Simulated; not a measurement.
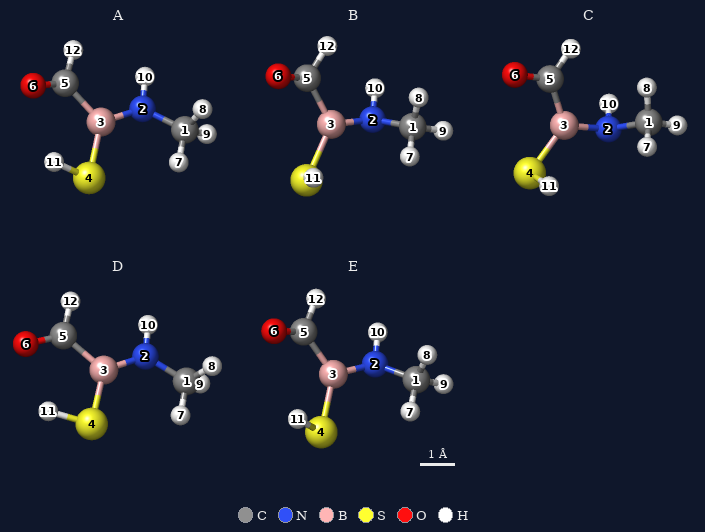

5 geometries from one relaxation of C2H6BNOS (coarse preliminary run), in shuffled order. Style: ball-and-stick. Shown at a tilt.

The start comes from a force field.

All numbers below come from RKS PBE-D4/def2-SVP. Set-up: force threshold 0.03 eV/Å; at most 200 steps.

> Order the frames from highest to lowest energy.

C, B, E, A, D. They are steps 0, 3, 6, 8, 15, at +63.1 kcal/mol, +35.5 kcal/mol, +14.5 kcal/mol, +4.29 kcal/mol relative to the last. H10 moves most after the best rigid fit: 1.39 Å. By element the largest moves are H 1.39 Å, S 1.34 Å, N 1.02 Å, O 0.94 Å, C 0.59 Å, B 0.51 Å. Some distances before and after: N2–B3 1.552 → 1.405 Å, S4–H11 1.460 → 1.374 Å, C1–H9 1.032 → 1.112 Å, C1–N2 1.512 → 1.449 Å. Bond angles that change, for instance: C1–N2–B3 112.7° → 128.2°, B3–N2–H10 107.9° → 117.6°, C1–N2–H10 106.2° → 114.2°. Among other motions, groups turn about B3–S4 by about 90°. The energy falls by 63.1 kcal/mol in 14 accepted moves (15 points after the start). The largest force component goes from 3.3 to 0.024 eV/Å. The line search rejected the trial step at point 11 of the run, counted from 0.

Timing: the run behind this (12 atoms in its input) took 20 s on 4 threads of Intel Xeon Platinum 8488C. The command was `dft run in.yaml --threads 4 --pin off --events-out ev --progress --plain --max-ram 10444MiB`. The host was shared, so the time is rough. The program was a development build.
